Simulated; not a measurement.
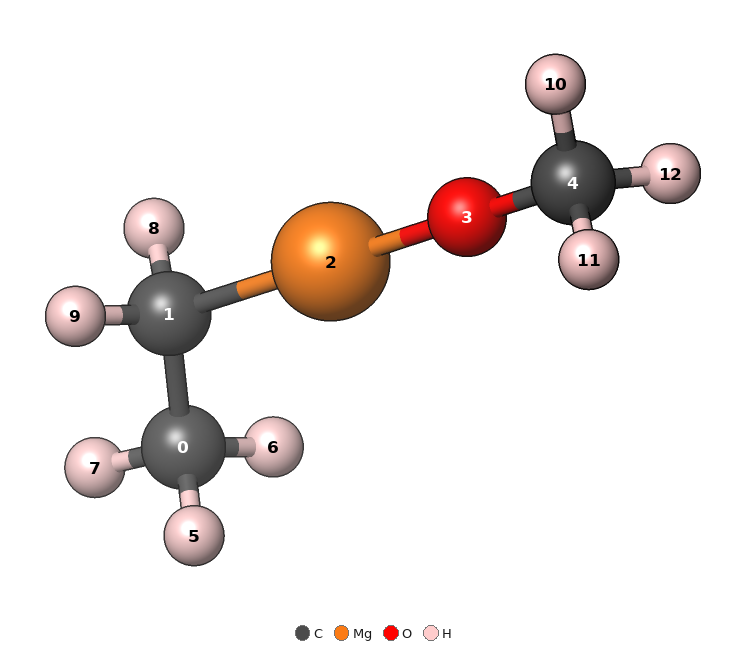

The structure as it stands in the input. Atoms are numbered from 0, in the order of the input.

Input:

```yaml
crystal:
  periodic: [false, false, false]
  atoms:
    - {symbol: C, position_ang: [-0.023139, 2.479640, 1.104520]}
    - {symbol: C, position_ang: [0.664698, 1.139382, 1.371894]}
    - {symbol: Mg, position_ang: [0.203834, -0.426504, 0.066174]}
    - {symbol: O, position_ang: [-0.181583, -1.755611, -1.034778]}
    - {symbol: C, position_ang: [-0.483214, -2.787205, -1.892394]}
    - {symbol: H, position_ang: [-1.113331, 2.399500, 1.153308]}
    - {symbol: H, position_ang: [0.217756, 2.875133, 0.113120]}
    - {symbol: H, position_ang: [0.267482, 3.250203, 1.828758]}
    - {symbol: H, position_ang: [1.753475, 1.273563, 1.358828]}
    - {symbol: H, position_ang: [0.433932, 0.802052, 2.390013]}
    - {symbol: H, position_ang: [0.070556, -3.704250, -1.641462]}
    - {symbol: H, position_ang: [-1.553366, -3.041705, -1.867467]}
    - {symbol: H, position_ang: [-0.236601, -2.538800, -2.935512]}
basis:
  gaussian: {orbitals: "6-31G*"}
hamiltonian: {xc: {name: revPBE}, dispersion: d3bjatm}
md: {timestep: 1 fs, n_steps: 50, ensemble: nvt_langevin, temperature: 1000, initial_velocities: maxwell_boltzmann, friction: 0.01, seed: 404}
```

It was started with:

```sh
dft run in.yaml --threads 4 --pin off --events-out ev --progress --plain --max-ram 10444MiB
```

Result (its end):

```
mean field -10728.77443063 eV, -394.2751881010 hartree, gradient 2.8e-5 eV, S^2 0.000000; 1 other end points of the search recorded, 0 dependent functions left out
the calculation of the forces begins
reference -10728.77449522 eV, -394.2751904747 hartree; 23, 23 occupied and 72, 72 virtual orbitals, 1202 factors
md step    50: t =    50.00 fs  T =   767.1 K  F+E_penalty+E_count = -10729.29084849 eV  E_kin = 1.289086 eV  (30 SCF iters, 3 dispersion substeps)
Total energy: -10729.29091308 eV, -394.2941684813 hartree
Atom 0 at    -0.314484     2.332553     1.271991 Å, force     0.182717     0.264201    -2.034899 eV/Å
Atom 1 at     0.367265     0.966618     1.543095 Å, force     0.955667    -0.376199     0.736082 eV/Å
Atom 2 at     0.084952    -0.587911     0.099210 Å, force     0.175879     0.032628    -0.167170 eV/Å
Atom 3 at    -0.257289    -2.013064    -1.022023 Å, force    -0.539745     1.979949     1.343921 eV/Å
Atom 4 at    -0.397060    -2.525057    -2.260082 Å, force     0.233644    -1.111391    -3.212315 eV/Å
Atom 5 at    -1.353623     2.151940     0.867008 Å, force     0.330770     0.133439     0.801946 eV/Å
Atom 6 at     0.126518     2.918218     0.294248 Å, force    -0.352246    -0.783193     2.670558 eV/Å
Atom 7 at    -0.347011     2.852182     2.275235 Å, force    -0.060083     0.523198    -1.247234 eV/Å
Atom 8 at     1.422866     1.068786     2.031472 Å, force    -1.325346    -0.008009    -1.001182 eV/Å
Atom 9 at    -0.215520     0.520927     2.384154 Å, force     0.021603    -0.020010     0.024191 eV/Å
Atom 10 at     0.582893    -3.072200    -2.419496 Å, force    -1.188461    -0.740807    -0.592210 eV/Å
Atom 11 at    -1.385231    -3.037560    -2.464375 Å, force     0.714362    -1.040016     1.013617 eV/Å
Atom 12 at    -0.528768    -1.978108    -3.309340 Å, force     0.851238     1.146210     1.664695 eV/Å
Dipole moment:     0.015202     0.191168     0.170831 e Å
```

The run converged.

Cost: the run behind this (13 atoms in its input) took 50 s of wall time on 4 threads of Arm Neoverse V2. The host was shared with other jobs. The program was a development build.
